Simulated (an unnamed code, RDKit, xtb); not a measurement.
# Isomers of C4H8P2, a sample narrowed down

A sample of isomers of C4H8P2 is drawn. Aim: find which of them has the lowest free energy at 298.15 K, then its properties. The sample is small against all isomers, and the most stable one of this formula need not be in it.

The funnel: GFN2-xTB relaxations, single points with a density functional, relaxations at B3LYP/def2-SVP, harmonic vibrations (at GFN2-xTB), and a last energy at a higher level. All values are calculated.

## Step 1: Drawing up candidates

Isomers were taken from a list of plausible structures; this is a sample, not all of them. That gives 4 candidates.

```tsv
label	SMILES	spin
c043	C#C[P@H]P(C)C	singlet
c139	C=C[C@@H]1C[P@]1P	singlet
c464	PP1CC=CC1	singlet
c712	C#C[P@](C)CP	singlet
```

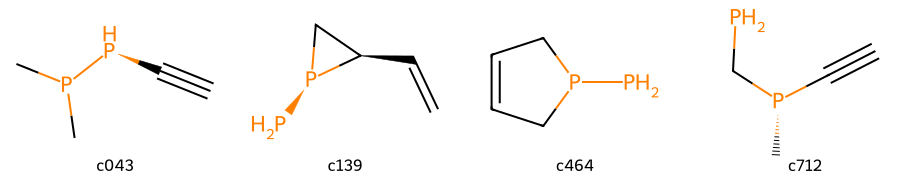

Structural formulas of the candidates.

Candidates are built by distance geometry, with a force field where one applies, in up to four conformers (letters a to d).

## Step 2: Search with GFN2-xTB

All 12 starts are relaxed the same way. One of them, c464a (taken from a list of plausible isomers, embedded by distance geometry and MMFF94), in full:

start.xyz reads:

```xyz
14
c464a
C     -2.032660     0.205064     0.887789
C     -1.551956     0.985654    -0.254409
C     -0.781640     2.062469    -0.029013
C     -0.533409     2.496011     1.376647
P      0.750831    -0.273927     2.128641
P     -1.164218     0.982523     2.272736
H      0.169244    -1.569502     2.297573
H      0.913585    -0.331435     0.766245
H     -3.113277     0.331057     0.956402
H     -1.803730    -0.857599     0.767892
H     -1.778434     0.717488    -1.281052
H     -0.431011     2.697292    -0.811121
H     -1.103537     3.393092     1.677351
H      0.565435     2.672174     1.564383
```

On the command line:

```
$ xtb start.xyz --gfn 2 --opt
```

Log (excerpt; [...] marks lines left out):

```text
* xtb version 6.7.1
[...]
          :  # basis functions                  44          :
[...]
          :  # electrons                        34          :
[...]
          :  Hamiltonian                  GFN2-xTB          :
[...]
          :  net charge                          0          :
          :  unpaired electrons                  0          :
[...]
   *** convergence criteria satisfied after 12 iterations ***
[...]
   *** GEOMETRY OPTIMIZATION CONVERGED AFTER 26 ITERATIONS ***
[...]
   *** convergence criteria satisfied after 3 iterations ***
[...]
         ::                     SUMMARY                     ::
         :::::::::::::::::::::::::::::::::::::::::::::::::::::
         :: total energy             -17.657141260674 Eh    ::
         :: gradient norm              0.000468275819 Eh/a0 ::
         :: HOMO-LUMO gap              4.288106765349 eV    ::
         ::.................................................::
         :: SCC energy               -17.885881424244 Eh    ::
         :: -> isotropic ES            0.002660883034 Eh    ::
         :: -> anisotropic ES          0.001493055264 Eh    ::
         :: -> anisotropic XC          0.011439420411 Eh    ::
         :: -> dispersion             -0.012153939348 Eh    ::
         :: repulsion energy           0.228740163570 Eh    ::
         :: add. restraining           0.000000000000 Eh    ::
         :: total charge               0.000000000000 e     ::
         :::::::::::::::::::::::::::::::::::::::::::::::::::::
[...]
        17        2.0000           -0.3759006             -10.2288 (HOMO)
        18                         -0.2183155              -5.9407 (LUMO)
[...]
     #   Z          covCN         q      C6AA      α(0)
     1   6 C        3.768    -0.052    21.541     6.615
     2   6 C        3.043    -0.039    28.927     8.821
     3   6 C        3.046    -0.036    28.848     8.809
     4   6 C        3.773    -0.053    21.555     6.616
     5  15 P        2.940    -0.121   165.775    23.132
     6  15 P        3.116    -0.065   163.170    22.947
     7   1 H        0.977     0.046     2.360     2.400
     8   1 H        0.977     0.054     2.264     2.351
     9   1 H        0.925     0.051     2.302     2.372
    10   1 H        0.924     0.047     2.364     2.404
    11   1 H        0.926     0.031     2.566     2.505
    12   1 H        0.926     0.033     2.539     2.492
    13   1 H        0.925     0.048     2.344     2.394
    14   1 H        0.925     0.055     2.258     2.350
[...]
     #   Z sym  total        # sym  WBO       # sym  WBO       # sym  WBO
 ---------------------------------------------------------------------------
     1   6 C    3.996 --     2 C    1.018     6 P    1.017    10 H    0.949
                             9 H    0.943
     2   6 C    3.990 --     3 C    1.926     1 C    1.018    11 H    0.964
     3   6 C    3.990 --     2 C    1.926     4 C    1.019    12 H    0.964
     4   6 C    3.997 --     3 C    1.019     6 P    1.018    14 H    0.946
                            13 H    0.944
     5  15 P    3.213 --     6 P    1.211     8 H    0.956     7 H    0.955
     6  15 P    3.450 --     5 P    1.211     4 C    1.018     1 C    1.017
     7   1 H    0.998 --     5 P    0.955
     8   1 H    0.997 --     5 P    0.956
     9   1 H    0.997 --     1 C    0.943
    10   1 H    0.998 --     1 C    0.949
    11   1 H    0.999 --     2 C    0.964
[...]
molecular dipole:
                 x           y           z       tot (Debye)
 q only:       -0.184       0.047      -0.309
   full:       -0.338       0.027      -0.750       2.093
molecular quadrupole (traceless):
[...]
          | TOTAL ENERGY              -17.657141260674 Eh   |
          | GRADIENT NORM               0.000468275819 Eh/α |
          | HOMO-LUMO GAP               4.288106765349 eV   |
           -------------------------------------------------
[...]
```

## Step 3: What the search left

12 of the 12 relaxations converged; 1 ended on a minimum already found. 11 distinct structures remain:

```tsv
label	start	SMILES after	spin	energy (kcal/mol)
c464a	drawn	PP1CC=CC1	singlet	0.0
c139d	drawn	C=C[C@@H]1C[P@]1P	singlet	17.2
c139b	drawn	C=C[C@@H]1C[P@]1P	singlet	18.5
c139c	drawn	C=C[C@@H]1C[P@]1P	singlet	18.6
c043a	drawn	C#C[P@H]P(C)C	singlet	34.0
c043c	drawn	C#C[P@H]P(C)C	singlet	36.1
c043b	drawn	C#C[P@H]P(C)C	singlet	37.1
c712a	drawn	C#C[P@](C)CP	singlet	48.1
c712d	drawn	C#C[P@](C)CP	singlet	48.2
c712b	drawn	C#C[P@](C)CP	singlet	48.4
c712c	drawn	C#C[P@](C)CP	singlet	48.6
```

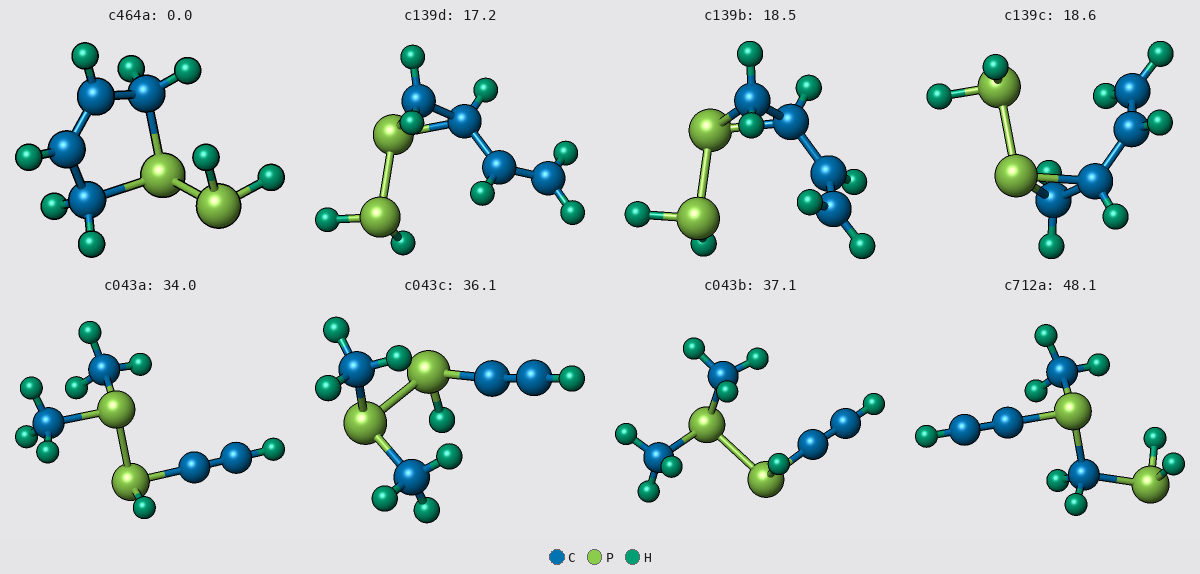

The 8 lowest minima that did not fall apart, with their GFN2-xTB energies in kcal/mol.

## Step 4: Screening with a density functional

A choice of the minima (the low ones first, few conformers of a pattern, up to a cap) and the lowest that fell apart get a single point at r2SCAN-D4/def2-SVP on the tight-binding geometry, and one at HF/STO-3G for comparison. The lowest singlets are also tried as triplets at the same geometry (label ending in t). Within 30 kcal/mol but not screened, among others: c139c. The first, c464a:

input.yaml reads:

```yaml
crystal:
  periodic: [false, false, false]
  atoms:
    - {symbol: C, position_ang: [-1.966606, 0.206055, 0.679687]}
    - {symbol: C, position_ang: [-1.423598, 1.112914, -0.379489]}
    - {symbol: C, position_ang: [-0.774807, 2.185651, 0.038020]}
    - {symbol: C, position_ang: [-0.664549, 2.369110, 1.519212]}
    - {symbol: P, position_ang: [0.817389, -0.212455, 2.084320]}
    - {symbol: P, position_ang: [-1.142324, 0.728943, 2.282394]}
    - {symbol: H, position_ang: [0.330681, -1.462925, 2.456077]}
    - {symbol: H, position_ang: [0.743582, -0.524261, 0.727543]}
    - {symbol: H, position_ang: [-3.047980, 0.343154, 0.783840]}
    - {symbol: H, position_ang: [-1.793909, -0.852668, 0.467730]}
    - {symbol: H, position_ang: [-1.598869, 0.875196, -1.417236]}
    - {symbol: H, position_ang: [-0.355311, 2.932605, -0.617416]}
    - {symbol: H, position_ang: [-1.358223, 3.145742, 1.859173]}
    - {symbol: H, position_ang: [0.339745, 2.663301, 1.836209]}
basis:
  gaussian: {orbitals: def2-SVP}
hamiltonian: {xc: r2scan, dispersion: d4}
scf: {lower_state_search: off}
```

On the command line:

```
$ dft run input.yaml --threads 4 --pin off --max-ram 7830MiB --events-out events.jsonl --progress --plain --runs-dir runs
```

Log (excerpt; [...] marks lines left out):

```text
Warning: RAYON_NUM_THREADS=4 ignored (pool sized by the plan → 4); use --threads N
Functional definition: r2SCAN
  name "r2SCAN"
[...]
1510 factors; their error is unknown
[...]
mean field -22842.48747528 eV, -839.4459315226 hartree, gradient 2.9e-6 eV, S^2 0.000000; 0 other end points of the search recorded, 0 dependent functions left out
reference -22842.48748607 eV, -839.4459319190 hartree; 31, 31 occupied and 101, 101 virtual orbitals, 1510 factors
Total energy: -22842.59749758 eV, -839.4499747673 hartree
Checks for a lower state left out: stability, starts, cluster_reference, orbital_swaps, neighbouring_geometries, increment
```

Wall time 0.64 s (4 threads of AMD EPYC 9R45 (Zen 5), shared host); peak memory 0.2 GiB.

Relative energies in kcal/mol, each column from its lowest structure that stays in one piece:

```tsv
label	SMILES	spin	GFN2-xTB	HF/STO-3G	r2SCAN-D4/def2-SVP
c464a	PP1CC=CC1	singlet	0.0	0.0	0.0
c139d	C=C[C@@H]1C[P@]1P	singlet	17.2	41.4	18.4
c139b	C=C[C@@H]1C[P@]1P	singlet	18.5	43.6	19.2
c043a	C#C[P@H]P(C)C	singlet	34.0	33.4	33.1
c464at	PP1CC=CC1	triplet	–	–	95.1
c139dt	C=C[C@@H]1C[P@]1P	triplet	–	–	104.8
```

## Step 5: Third filter: density-functional geometries

3 candidates are relaxed at B3LYP/def2-SVP (chosen among the lowest in one piece, one conformer a pattern). The first, c464a:

Edit input.yaml of step 4 so:

```diff
@@ -19,3 +19,5 @@
   gaussian: {orbitals: def2-SVP}
-hamiltonian: {xc: r2scan, dispersion: d4}
+magnetization: {spin_polarized: false}
+hamiltonian: {xc: {name: B3LYP}}
 scf: {lower_state_search: off}
+relax: {f_tol: 0.006}
```

On the command line:

```
$ dft run input.yaml --threads 4 --pin off --max-ram 7830MiB --events-out events.jsonl --progress --plain --runs-dir runs
```

Log (excerpt; [...] marks lines left out):

```text
Warning: RAYON_NUM_THREADS=4 ignored (pool sized by the plan → 4); use --threads N
[...]
Functional definition: B3LYP
  name "B3LYP"
[...]
1458 factors; integrals over basis functions are off by at most 3.4e-4 eV
[...]
mean field -22847.45682898 eV, -839.6285519024 hartree, gradient 7.7e-6 eV, S^2 0.000000; 0 other end points of the search recorded, 0 dependent functions left out
[...]
reference -22847.45708197 eV, -839.6285611998 hartree; 31, 31 occupied and 101, 101 virtual orbitals, 1458 factors
relax step   1: F+E_penalty+E_count = -22847.45682898 eV  Δ(F+E_penalty+E_count) = +0.000e0 eV  max|allowed force component| = 8.632e-1 eV/Å  Δτ_max = 0.0000 Å  (15 SCF iters, accepted)
[...]
relax step   3: F+E_penalty+E_count = -22847.58501598 eV  Δ(F+E_penalty+E_count) = -2.988e-2 eV  max|allowed force component| = 1.223e-1 eV/Å  Δτ_max = 0.0831 Å  (19 SCF iters, accepted)
[...]
Atom 5 at    -1.184272     0.751279     2.276689 Å, force     0.000445    -0.000011    -0.000075 eV/Å
Atom 6 at     0.281477    -1.577440     2.537644 Å, force     0.000002     0.000038    -0.000047 eV/Å
Atom 7 at     0.912863    -0.536124     0.837120 Å, force    -0.000055    -0.000285     0.000314 eV/Å
Atom 8 at    -3.070331     0.215461     0.746858 Å, force     0.000393    -0.001069     0.001060 eV/Å
Atom 9 at    -1.707642    -0.859905     0.420750 Å, force    -0.000553     0.000766    -0.001197 eV/Å
Atom 10 at    -1.724370     0.979861    -1.467926 Å, force     0.001046    -0.000430     0.000362 eV/Å
Atom 11 at    -0.479728     3.016150    -0.679452 Å, force    -0.001094     0.000130     0.000606 eV/Å
Atom 12 at    -1.234061     3.212080     1.905382 Å, force    -0.000054     0.000352    -0.001512 eV/Å
Atom 13 at     0.421559     2.619886     1.764289 Å, force    -0.000511     0.000089     0.000765 eV/Å
Dipole moment:    -0.121308     0.033357    -0.317791 e Å
Checks for a lower state left out: stability, starts, cluster_reference, orbital_swaps, neighbouring_geometries, increment
```

Wall time 8.1 s (4 threads of AMD EPYC 9R45 (Zen 5), shared host); peak memory 0.35 GiB.

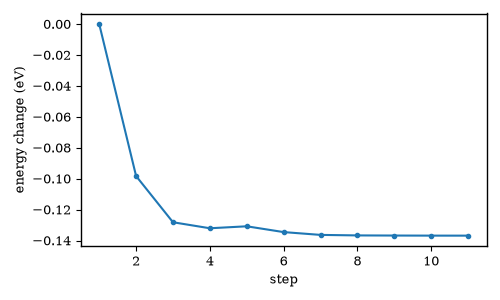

Energy along the run, all evaluated steps.

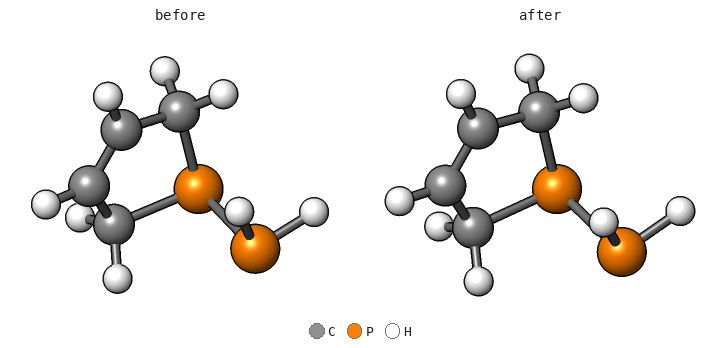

Before and after, at one scale.

After the run. Bond lengths: C1–C2 1.507 Å, C2–C3 1.339 Å, C3–C4 1.508 Å, C1–P6 1.898 Å, C4–P6 1.898 Å, P5–P6 2.251 Å, P5–H7 1.429 Å, P5–H8 1.432 Å, C1–H9 1.106 Å, C1–H10 1.103 Å, C2–H11 1.095 Å, C3–H12 1.095 Å, C4–H13 1.106 Å, C4–H14 1.103 Å. Some angles: C1–C2–C3 117.1°, C2–C1–P6 106.4°, C2–C3–C4 117.2°, C3–C4–P6 106.3°, C1–P6–C4 91.3°, C1–P6–P5 102.6°, C4–P6–P5 97.3°, C1–C2–H11 120.4°, C3–C2–H11 122.4°, C2–C1–H9 111.1°.

## Step 6: Ranking at B3LYP/def2-SVP

```tsv
label	spin	r2SCAN-D4/def2-SVP (kcal/mol)	B3LYP/def2-SVP, relaxed (kcal/mol)	time
c464a	singlet	0.0	0.0	8.1 s
c139d	singlet	18.4	17.1	13 s
c043a	singlet	33.1	29.2	4.2 s
```

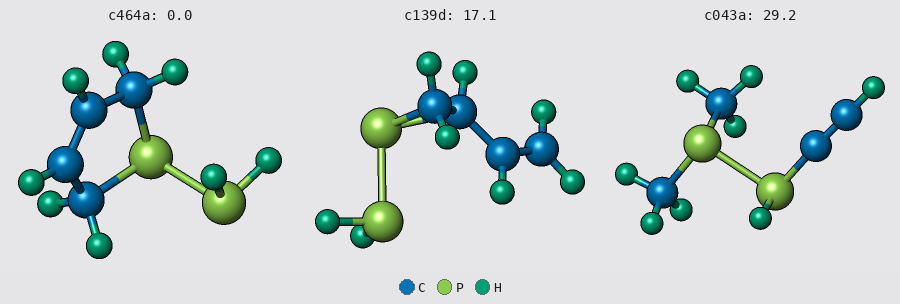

The relaxed structures, with energies at B3LYP/def2-SVP in kcal/mol.

[end of part 1 of 2]
